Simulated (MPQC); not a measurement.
**UKMLYP/6-31++G(d) (Cartesian functions) run of [BH4]− (borohydride)**

What is the energy difference between two shapes of [BH4]− (borohydride) at UKMLYP/6-31++G* (Cartesian functions)? 

The calculation is run with MPQC 2.3.1.

**1. The molecule**

[BH4]−: 5 atoms, total charge -1, spin state singlet. SMILES: `[BH4-]`. Geometry: a GFN2-xTB relaxation, a rough one for these elements and not checked as a minimum.

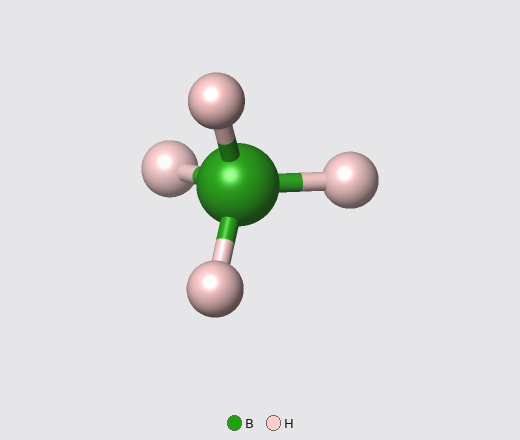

The structure, seen from a chosen angle (boron green, hydrogen pink).

**2. Energy and gradient at UKMLYP/6-31++G(d) (Cartesian functions)**

File input.in:

```
% job: BH4
basis: 6-31++G*
gradient: yes
symmetry: c1
checkpoint: no
molecule: (angstrom)
  B  0.000100 0.000170 -0.000110
  H  0.683660 0.997010 0.217690
  H  0.726340 -0.988490 -0.067070
  H  -0.600410 0.139700 -1.063360
  H  -0.809690 -0.148380 0.912850
optimize: no
method: UKS (xc = KMLYP grid = medium)
memory: 1000000000
charge: -1
```

Run with:

```
mpqc input.in > input.out
```

The log of the run:

```text
MPQC: Massively Parallel Quantum Chemistry
                                   Version 2.3.1

  Using IntegralV3 by default for molecular integrals evaluation

      USCF::init: total charge = -1

      alpha = [ 5 ]
      beta  = [ 5 ]

  USCF::init: total charge = -1

  alpha = [ 5 ]
  beta  = [ 5 ]

  Molecular formula H4B

  MPQC options:
    matrixkit     = <ReplSCMatrixKit>
    restart       = no
    checkpoint    = no
    savestate     = no
    do_energy     = yes
    do_gradient   = yes
    optimize      = no
    write_pdb     = no
    print_mole    = yes
    print_timings = yes

  SCF::compute: energy accuracy = 1.0000000e-08

  nuclear repulsion energy =   10.1953370949

  Projecting guess wavefunction into the present basis set

      SCF::compute: energy accuracy = 1.0000000e-06

      nuclear repulsion energy =   10.1953370949

      Starting from core Hamiltonian guess

      Using symmetric orthogonalization.
      n(basis):             9
      Maximum orthogonalization residual = 2.16673
      Minimum orthogonalization residual = 0.224817
      Beginning iterations.  Basis is STO-3G.
      iter     1 energy =  -26.0912574931 delta = 4.63670e-01
      iter     2 energy =  -26.5368397696 delta = 2.08665e-01
      iter     3 energy =  -26.5464686436 delta = 2.55640e-02
      iter     4 energy =  -26.5474525427 delta = 9.00012e-03
      iter     5 energy =  -26.5475127319 delta = 2.43126e-03
      iter     6 energy =  -26.5475143229 delta = 3.91892e-04
      iter     7 energy =  -26.5475143681 delta = 6.56161e-05
      iter     8 energy =  -26.5475143694 delta = 1.12386e-05
      iter     9 energy =  -26.5475143694 delta = 1.96685e-06

      <S^2>exact = 0.000000
      <S^2>      = -0.000000

      total scf energy =  -26.5475143694

      Projecting the guess density.

[... 14 lines left out ...]
  iter     1 energy =  -27.0890302810 delta = 1.13595e-01
[... 2 lines left out ...]
  Integrated electron density error = -0.000007188949
[... 2 lines left out ...]
  iter     4 energy =  -27.2250598168 delta = 5.07434e-03
[... 2 lines left out ...]
  Integrated electron density error = -0.000000676481
[... 2 lines left out ...]
  iter     7 energy =  -27.2255351845 delta = 3.15081e-04
[... 2 lines left out ...]
  Integrated electron density error = -0.000000647942
[... 2 lines left out ...]
  iter    10 energy =  -27.2255384862 delta = 2.75697e-05
[... 2 lines left out ...]
  Integrated electron density error = -0.000000624469
[... 2 lines left out ...]
  iter    13 energy =  -27.2255385095 delta = 3.34349e-06
[... 2 lines left out ...]
  Integrated electron density error = -0.000000622452
[... 1 line left out ...]
  Integrated electron density error = -0.000000622713
  iter    16 energy =  -27.2255385096 delta = 3.10199e-07
  Integrated electron density error = -0.000000622832
[... 1 line left out ...]
  Integrated electron density error = -0.000000622842
[... 1 line left out ...]
  Integrated electron density error = -0.000000622826
  iter    19 energy =  -27.2255385096 delta = 2.58798e-08
  Integrated electron density error = -0.000000622816
[... 5 lines left out ...]
  total scf energy =  -27.2255385096
[... 3 lines left out ...]
  Integrated electron density error = -0.000000601341
[... 8 lines left out ...]
  Gradient of the MolecularEnergy:
[... 16 lines left out ...]
  Unrestricted Kohn-Sham (UKS) Parameters:
    Function Parameters:
      value_accuracy    = 4.733322e-09 (1.000000e-08) (computed)
      gradient_accuracy = 4.733322e-07 (1.000000e-06) (computed)
      hessian_accuracy  = 0.000000e+00 (1.000000e-04)

    Molecule:
      Molecular formula: H4B
      molecule<Molecule>: (
        symmetry = c1
        unit = "angstrom"
        {  n atoms                        geometry                     }={
           1     B [    0.0001000000     0.0001700000    -0.0001100000]
           2     H [    0.6836600000     0.9970100000     0.2176900000]
           3     H [    0.7263400000    -0.9884900000    -0.0670700000]
           4     H [   -0.6004100000     0.1397000000    -1.0633600000]
           5     H [   -0.8096900000    -0.1483800000     0.9128500000]
        }
      )
      Atomic Masses:
         11.00931    1.00783    1.00783    1.00783    1.00783

    Electronic basis:
      GaussianBasisSet:
        nbasis = 31
        nshell = 17
        nprim  = 32
        name = "6-31++G*"
    Natural Population Analysis:
       n   atom    charge     ne(S)     ne(P)     ne(D)
        1    B   -0.696374  2.868873  2.822113  0.005387
        2    H   -0.075777  1.075777
        3    H   -0.075857  1.075857
        4    H   -0.075967  1.075967
        5    H   -0.076025  1.076025

    SCF Parameters:
      maxiter = 100
      density_reset_frequency = 10
      level_shift = 0.250000

    UnrestrictedSCF Parameters:
      charge = -1.0000000000
      nalpha = 5
      nbeta = 5
      alpha = [ 5 ]
      beta  = [ 5 ]

    Functional:
      Standard Density Functional: KMLYP
      Sum of Functionals:
        +0.5570000000000001 Hartree-Fock Exchange
        +0.4430000000000000
          Object of type SlaterXFunctional
        +0.5520000000000000
          Object of type VWN1LCFunctional
        +0.4480000000000000
          Object of type LYPCFunctional
    Integrator:
      RadialAngularIntegrator:
        Pruned medium grid employed
                               CPU Wall
mpqc:                         3.97 3.97
  NAO:                        0.00 0.00
  calc:                       3.96 3.96
    compute gradient:         0.77 0.77
      nuc rep:                0.00 0.00
      one electron gradient:  0.00 0.00
      overlap gradient:       0.00 0.00
      two electron gradient:  0.77 0.77
        grad:                 0.77 0.77
          integrate:          0.64 0.64
          two-body:           0.04 0.04
[... 11 lines of this table left out ...]
  input:                      0.01 0.01
```

Wall time 4.2 s (1 thread of Arm Neoverse V2, shared host).

**3. The distorted shape**

File mol.in:

```
% BH4
charge: -1
gradient: yes
symmetry: c1
method: UKS (xc = KMLYP grid = medium)
checkpoint: no
basis: 6-31++G*
memory: 1000000000
molecule:
  B     -0.048916    -0.019730    -0.052717
  H      0.455994     1.037788     0.237766
  H      0.767132    -1.109081    -0.044418
  H     -0.683495     0.104381    -1.173898
  H     -0.828174    -0.152360     0.927772
```

Run with:

```
mpqc -o mol.out mol.in
```

The log of the run:

```text
MPQC: Massively Parallel Quantum Chemistry
                                   Version 2.3.1

  Using IntegralV3 by default for molecular integrals evaluation

      USCF::init: total charge = -1

      alpha = [ 5 ]
      beta  = [ 5 ]

  USCF::init: total charge = -1

  alpha = [ 5 ]
  beta  = [ 5 ]

  Molecular formula H4B

  MPQC options:
    matrixkit     = <ReplSCMatrixKit>
    restart       = no
    checkpoint    = no
    savestate     = no
    do_energy     = yes
    do_gradient   = yes
    optimize      = no
    write_pdb     = no
    print_mole    = yes
    print_timings = yes

  SCF::compute: energy accuracy = 1.0000000e-08

  nuclear repulsion energy =    9.8046924799

  Projecting guess wavefunction into the present basis set

      SCF::compute: energy accuracy = 1.0000000e-06

      nuclear repulsion energy =    9.8046924799

      Starting from core Hamiltonian guess

      Using symmetric orthogonalization.
      n(basis):             9
      Maximum orthogonalization residual = 2.10176
      Minimum orthogonalization residual = 0.244623
      Beginning iterations.  Basis is STO-3G.
      iter     1 energy =  -25.9974322944 delta = 4.68912e-01
      iter     2 energy =  -26.5105853311 delta = 2.23609e-01
      iter     3 energy =  -26.5202510848 delta = 2.43826e-02
      iter     4 energy =  -26.5214491847 delta = 9.73574e-03
      iter     5 energy =  -26.5215375317 delta = 2.97852e-03
      iter     6 energy =  -26.5215385977 delta = 5.52215e-04
      iter     7 energy =  -26.5215378820 delta = 1.01850e-04
      iter     8 energy =  -26.5215378866 delta = 2.00895e-05
      iter     9 energy =  -26.5215378868 delta = 3.96574e-06

      <S^2>exact = 0.000000
      <S^2>      = -0.000000

      total scf energy =  -26.5215378868

      Projecting the guess density.

[... 14 lines left out ...]
  iter     1 energy =  -27.0622284200 delta = 1.14008e-01
[... 2 lines left out ...]
  Integrated electron density error = 0.000013596953
[... 2 lines left out ...]
  iter     4 energy =  -27.2151390295 delta = 5.18179e-03
[... 2 lines left out ...]
  Integrated electron density error = 0.000009616126
[... 2 lines left out ...]
  iter     7 energy =  -27.2156645278 delta = 4.48153e-04
[... 2 lines left out ...]
  Integrated electron density error = -0.000008078013
[... 2 lines left out ...]
  iter    10 energy =  -27.2156689336 delta = 6.10130e-05
[... 2 lines left out ...]
  Integrated electron density error = -0.000008119306
[... 2 lines left out ...]
  iter    13 energy =  -27.2156689653 delta = 6.34086e-06
[... 2 lines left out ...]
  Integrated electron density error = -0.000008124224
[... 1 line left out ...]
  Integrated electron density error = -0.000008124561
  iter    16 energy =  -27.2156689655 delta = 5.51757e-07
  Integrated electron density error = -0.000008124683
[... 1 line left out ...]
  Integrated electron density error = -0.000008124726
[... 1 line left out ...]
  Integrated electron density error = -0.000008124731
  iter    19 energy =  -27.2156689655 delta = 4.61502e-08
  Integrated electron density error = -0.000008124731
[... 5 lines left out ...]
  total scf energy =  -27.2156689655
[... 3 lines left out ...]
  Integrated electron density error = -0.000008125041
[... 8 lines left out ...]
  Gradient of the MolecularEnergy:
[... 16 lines left out ...]
  Unrestricted Kohn-Sham (UKS) Parameters:
    Function Parameters:
      value_accuracy    = 8.457801e-09 (1.000000e-08) (computed)
      gradient_accuracy = 8.457801e-07 (1.000000e-06) (computed)
      hessian_accuracy  = 0.000000e+00 (1.000000e-04)

    Molecule:
      Molecular formula: H4B
      molecule<Molecule>: (
        symmetry = c1
        unit = "angstrom"
        {  n atoms                        geometry                     }={
           1     B [   -0.0489160000    -0.0197300000    -0.0527170000]
           2     H [    0.4559940000     1.0377880000     0.2377660000]
           3     H [    0.7671320000    -1.1090810000    -0.0444180000]
           4     H [   -0.6834950000     0.1043810000    -1.1738980000]
           5     H [   -0.8281740000    -0.1523600000     0.9277720000]
        }
      )
      Atomic Masses:
         11.00931    1.00783    1.00783    1.00783    1.00783

    Electronic basis:
      GaussianBasisSet:
        nbasis = 31
        nshell = 17
        nprim  = 32
        name = "6-31++G*"
    Natural Population Analysis:
       n   atom    charge     ne(S)     ne(P)     ne(D)
        1    B   -0.654406  2.891468  2.757506  0.005431
        2    H   -0.071574  1.071574
        3    H   -0.106190  1.106190
        4    H   -0.088355  1.088355
        5    H   -0.079476  1.079476

    SCF Parameters:
      maxiter = 100
      density_reset_frequency = 10
      level_shift = 0.250000

    UnrestrictedSCF Parameters:
      charge = -1.0000000000
      nalpha = 5
      nbeta = 5
      alpha = [ 5 ]
      beta  = [ 5 ]

    Functional:
      Standard Density Functional: KMLYP
      Sum of Functionals:
        +0.5570000000000001 Hartree-Fock Exchange
        +0.4430000000000000
          Object of type SlaterXFunctional
        +0.5520000000000000
          Object of type VWN1LCFunctional
        +0.4480000000000000
          Object of type LYPCFunctional
    Integrator:
      RadialAngularIntegrator:
        Pruned medium grid employed
                               CPU Wall
mpqc:                         3.90 3.90
  NAO:                        0.00 0.00
  calc:                       3.89 3.89
    compute gradient:         0.77 0.77
      nuc rep:                0.00 0.00
      one electron gradient:  0.00 0.00
      overlap gradient:       0.00 0.00
      two electron gradient:  0.77 0.77
        grad:                 0.77 0.77
          integrate:          0.64 0.64
          two-body:           0.04 0.04
[... 11 lines of this table left out ...]
  input:                      0.01 0.01
```

It took 4.2 s on 1 thread of Arm Neoverse V2, shared host.

**4. Results**

Level: UKMLYP/6-31++G* (Cartesian functions).

| quantity | value |
| --- | --- |
| first shape: total energy | -27.22554 Eh |
| first shape: largest force on an atom | 0.104 eV/Å |
| distorted shape: total energy | -27.21567 Eh |
| distorted shape: largest force on an atom | 1.900 eV/Å |
| energy change with the atoms displaced | 0.269 eV |

In words: With the atoms displaced the energy rises by 0.27 eV (6.2 kcal/mol). The first shape isn't relaxed at this level, so the change isn't measured from a minimum.
